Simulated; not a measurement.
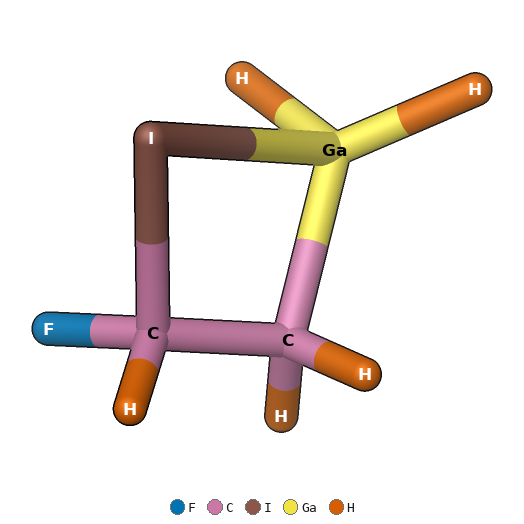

Starting geometry of the run.

Input file:

```yaml
crystal:
  periodic: [false, false, false]
  atoms:
    - {symbol: F, position_ang: [-0.602755, -1.051512, 1.673290]}
    - {symbol: C, position_ang: [0.106383, -1.138839, 0.528731]}
    - {symbol: I, position_ang: [2.106674, -0.222542, 0.926044]}
    - {symbol: C, position_ang: [-0.507601, -0.355630, -0.578412]}
    - {symbol: Ga, position_ang: [0.006201, 1.573439, -0.295630]}
    - {symbol: H, position_ang: [0.355324, -2.185215, 0.350798]}
    - {symbol: H, position_ang: [-0.084475, -0.690687, -1.527708]}
    - {symbol: H, position_ang: [-1.583846, -0.554434, -0.586095]}
    - {symbol: H, position_ang: [-0.511623, 2.306725, 0.987867]}
    - {symbol: H, position_ang: [0.715718, 2.318705, -1.478884]}
basis:
  gaussian: {orbitals: def2-SVP}
hamiltonian: {xc: {name: BLYP}}
md: {timestep: 2 fs, n_steps: 30, ensemble: nvt_nose_hoover, temperature: 1000, initial_velocities: maxwell_boltzmann, seed: 488}
```

Command:

```sh
dft run in.yaml --threads 2 --pin off --events-out ev --progress --plain --max-ram 22528MiB --backend cpu
```

Output (its end):

```
mean field -65338.25849137 eV, -2401.1367116956 hartree, gradient 9.7e-6 eV, S^2 0.000000; 1 other end points of the search recorded, 0 dependent functions left out
the calculation of the forces begins
reference -65338.25883577 eV, -2401.1367243520 hartree; 41, 41 occupied and 84, 84 virtual orbitals, 1425 factors
md step    30: t =    60.00 fs  T =   663.1 K  F+E_penalty+E_count = -65338.25849137 eV  E_kin = 0.685698 eV  conserved = -65337.66792376 eV  (31 SCF iters)
Total energy: -65338.25883577 eV, -2401.1367243520 hartree
Atom 0 at    -0.727344    -1.290473     1.697027 Å, force    -0.807720    -0.222174     1.801545 eV/Å
Atom 1 at    -0.089967    -1.343534     0.564881 Å, force     0.625562     0.221521    -1.347293 eV/Å
Atom 2 at     2.103857    -0.159079     0.905834 Å, force     0.596965     0.157674     0.220781 eV/Å
Atom 3 at    -0.698455    -0.513290    -0.464186 Å, force    -3.274583     0.908443     1.121997 eV/Å
Atom 4 at     0.117788     1.590676    -0.293965 Å, force    -0.562783    -1.022676     0.527405 eV/Å
Atom 5 at     0.428086    -2.320829     0.437432 Å, force    -0.236197     0.203872    -0.192916 eV/Å
Atom 6 at    -0.303390    -0.619201    -1.431948 Å, force     0.580405    -0.864713    -1.880819 eV/Å
Atom 7 at    -1.953561    -0.656751    -0.433677 Å, force     3.097515     0.500568    -0.078831 eV/Å
Atom 8 at    -0.539800     2.322727     0.949098 Å, force     0.115558     0.114192    -0.147305 eV/Å
Atom 9 at     0.857967     2.108610    -1.584907 Å, force    -0.134722     0.003293    -0.024563 eV/Å
Dipole moment:    -0.227382    -0.323325    -0.218856 e Å
```

The calculation finished and met its thresholds.

Time and hardware: the run behind this (10 atoms in its input) needed 64 s of wall time on 2 threads of AMD EPYC 7R13. The host was shared, so the time is rough. The program was a development build.
